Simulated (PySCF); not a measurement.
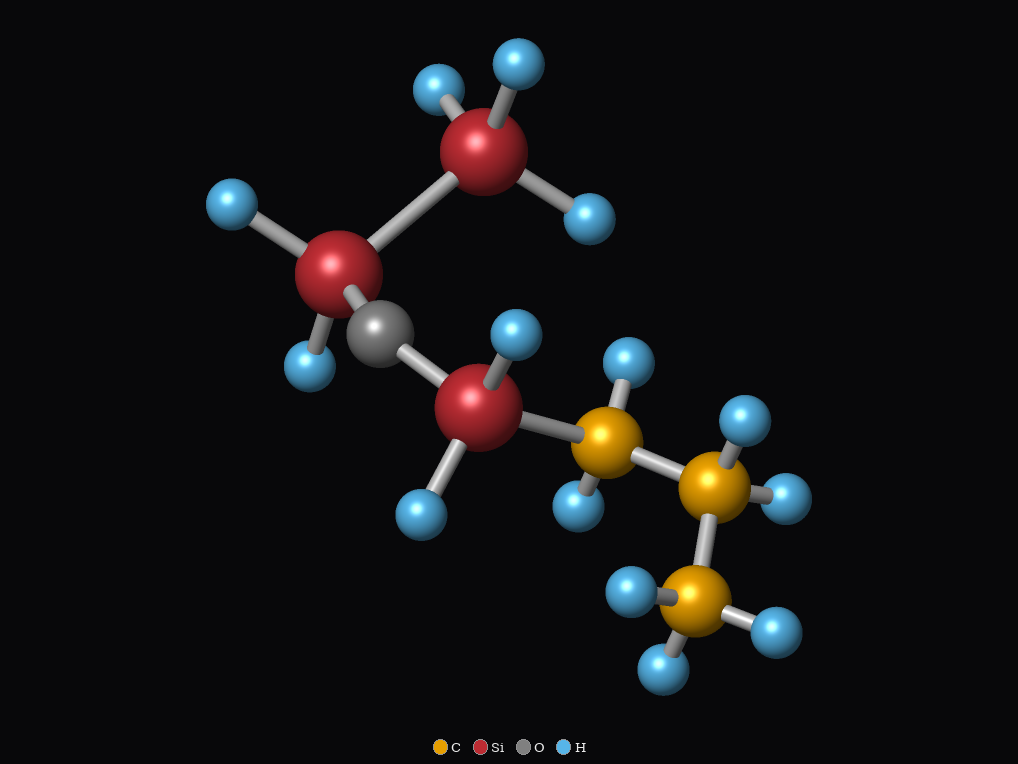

Simulated data, not a measurement (program: PySCF).

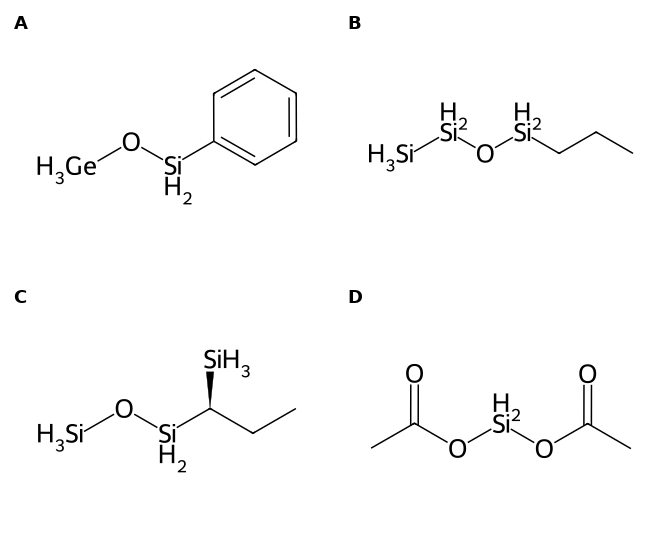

> The first picture shows one of the molecules drawn in the second. Which?

B, `CCC[SiH2]O[SiH2][SiH3]`.

Time and hardware: 4 timed runs behind this (inputs of 17 to 21 atoms) took 86 s to 3.8 min of wall time each, on one thread of Arm Neoverse V1 or Arm Neoverse V2. The hosts were shared with other jobs, which can slow a run.
